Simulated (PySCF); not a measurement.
# Spin–spin coupling calculation, with input and output: SiH₄S

The run: spin–spin coupling calculation of SiH₄S (sulfanylsilane), SMILES [SiH3]S. Method and program: HSE06/pcSseg-1 indirect spin-spin coupling, non-relativistic, IEF-PCM chloroform (PySCF 2.14.0).

The geometry comes from this level: GFN2-xTB. It belongs to a series of runs on one base structure; here: solvent chloroform; HSE06/pcSseg-1; damp 0.1; aux def2-universal-jkfit. Figures and captions count atoms from 1; the log counts them from 0 in places.

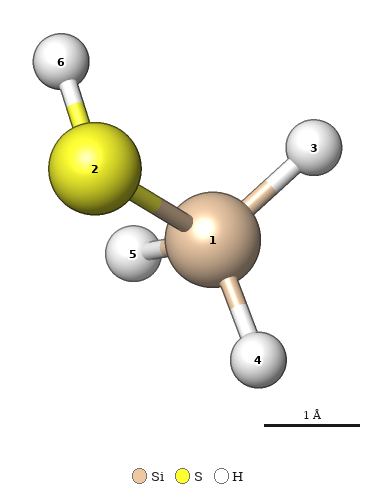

Figure 1. The structure as given in the input (ball-and-stick view, seen at a tilt; atoms are numbered from 1 in the order of the input).

Input:
```
{"job": {"kind": "j", "xc": "HSE06", "basis": "pcSseg-1", "solvent": "chloroform", "scf": {"damp": 0.1, "aux": "def2-universal-jkfit"}}, "charge": 0, "multiplicity": 1}
Si    -0.580072    -0.009458     0.012217
S      1.394499     0.804538    -0.205816
H     -0.684584    -0.561213     1.356896
H     -1.439660     1.139147    -0.205040
H     -0.742902    -1.049687    -0.995263
H      2.055842    -0.321337     0.015431
```

The first line tells a small driver script what to run in PySCF; the rest is the geometry in Å.

Run on 1 CPU thread, shared host.

Launched with:
```bash
OMP_NUM_THREADS=1 python <driver script> task.json out
```

Output:
```
damping 0.10 in the first 6 cycles
final grid: 45160 points
cycle   1  E = -689.8291846603  dE = -6.119e-02  |g| = 1.923e-01  |ddm| = 2.091e+00
cycle   2  E = -689.8338675855  dE = -4.683e-03  |g| = 1.579e-01  |ddm| = 4.589e-01
cycle   3  E = -689.8356934719  dE = -1.826e-03  |g| = 1.374e-01  |ddm| = 3.729e-01
cycle   4  E = -689.8368910057  dE = -1.198e-03  |g| = 1.179e-01  |ddm| = 3.191e-01
cycle   5  E = -689.8378168550  dE = -9.258e-04  |g| = 1.016e-01  |ddm| = 2.760e-01
cycle   6  E = -689.8374006584  dE =  4.162e-04  |g| = 1.087e-01  |ddm| = 2.645e-01
cycle   7  E = -689.8370019751  dE =  3.987e-04  |g| = 1.162e-01  |ddm| = 2.826e-01
cycle   8  E = -689.8404130102  dE = -3.411e-03  |g| = 8.468e-04  |ddm| = 1.435e-01
cycle   9  E = -689.8404132066  dE = -1.964e-07  |g| = 4.477e-04  |ddm| = 1.535e-03
cycle  10  E = -689.8404132670  dE = -6.035e-08  |g| = 4.820e-05  |ddm| = 5.438e-04
cycle  11  E = -689.8404132678  dE = -8.191e-10  |g| = 4.879e-06  |ddm| = 7.613e-05
converged SCF energy = -689.8404132678

Indirect spin-spin couplings (Hz)
  i      j    bonds     total        FC       PSO       DSO        SD
  0 Si   1 S    1     10.231    10.017     2.280    -0.006    -2.059
  0 Si   2 H    1   -220.785  -220.991     0.848    -0.170    -0.472
  0 Si   3 H    1   -226.322  -226.530     0.863    -0.173    -0.482
  0 Si   4 H    1   -220.750  -220.957     0.848    -0.170    -0.472
  0 Si   5 H    2      4.318     4.024     0.190     0.143    -0.039
  1 S    2 H    2      1.097     1.160     0.067    -0.080    -0.051
  1 S    3 H    2      7.360     7.406     0.040    -0.061    -0.025
  1 S    4 H    2      1.110     1.173     0.067    -0.080    -0.051
  1 S    5 H    1     27.702    22.502     4.958     0.062     0.179
  2 H    3 H    2      1.299     2.646     1.140    -2.522     0.034
  2 H    4 H    2      7.400     8.617     1.070    -2.334     0.047
  2 H    5 H    3      1.470     1.493     0.077    -0.116     0.016
  3 H    4 H    2      1.321     2.669     1.140    -2.522     0.034
  3 H    5 H    3      8.972    10.518     1.219    -2.759    -0.006
  4 H    5 H    3      1.422     1.451     0.081    -0.126     0.016
```

Summary:

- outcome: converged
- total energy: −689.840413 hartree
- HOMO: −6.96 eV
- LUMO: −0.14 eV
- dipole moment: 2.05 D
- wall time: 3.6 s
- peak memory: 0.34 GiB

Settings chosen away from the usual ones: solvent chloroform; HSE06/pcSseg-1; damp 0.1; aux def2-universal-jkfit.

Hardware: one thread of Intel Xeon Platinum 8488C. The machine was shared with other jobs.
